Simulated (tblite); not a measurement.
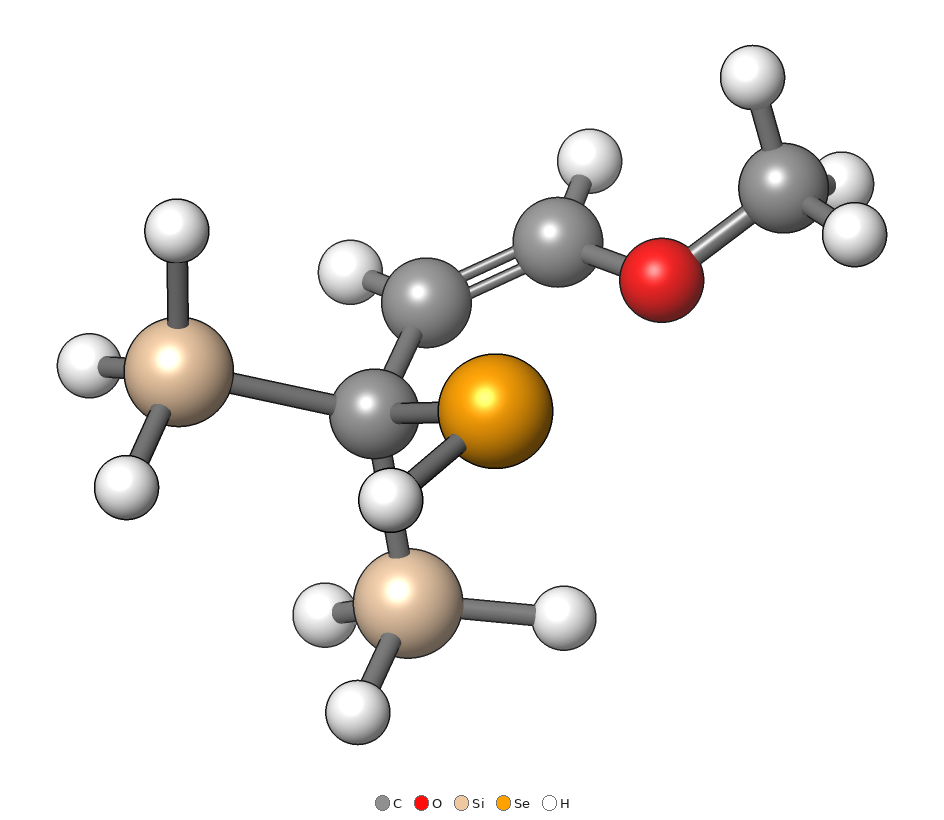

A ball-and-stick model of a molecule. Multiple sticks mark multiple bonds (one Kekulé form).

The computed structure is the end point of a GFN2-xTB optimisation. A GFN2-xTB frequency run at this geometry shows a minimum.

Describe the molecule.

Formula C4H12OSeSi2. SMILES: `CO/C=C\C([SiH3])([SiH3])[SeH]`. It has no ring. Among its groups: ether, alkene, Si–H bond. The point group is C1. Coordination: 2 C tetrahedral; 1 O bent; 2 C trigonal planar; 2 Si tetrahedral; 1 Se bent.

The GFN2-xTB harmonic vibrations run behind this (20 atoms in its input) took 1.1 s on one thread of Arm Neoverse V1, with a peak memory of 0.18 GiB. The host was shared with other jobs.
